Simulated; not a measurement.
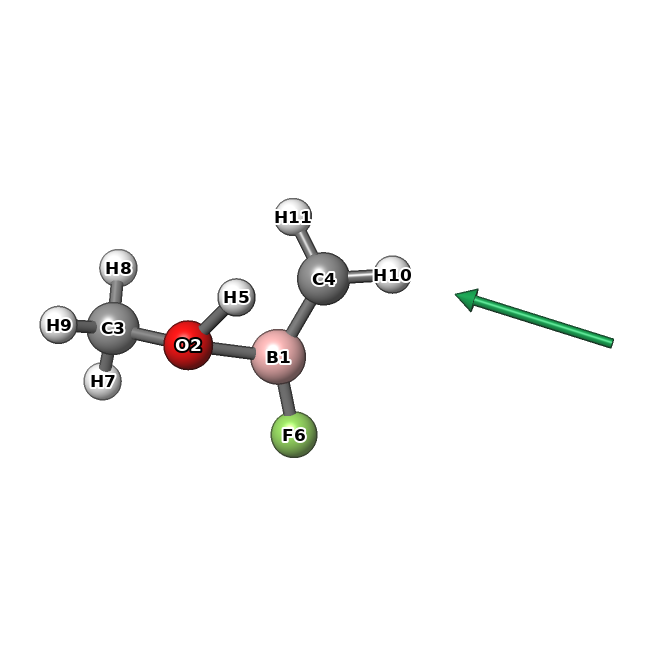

The arrow beside the molecule shows the direction of the dipole moment, from the negative to the positive end (its length means nothing). Geometry: start. Properties computed with RKS PBE0-D4/def2-SVP.

How large is the dipole moment?

3.16 D; it points from the side of H10 to the side of H9 (the outermost atoms at the two ends).

Time and hardware: the PBE0-D4/def2-SVP run behind this (11 atoms in its input) took 52 s (wall time) on 4 threads of Arm Neoverse V2. The host was shared, so the time is rough. The program was a development build.
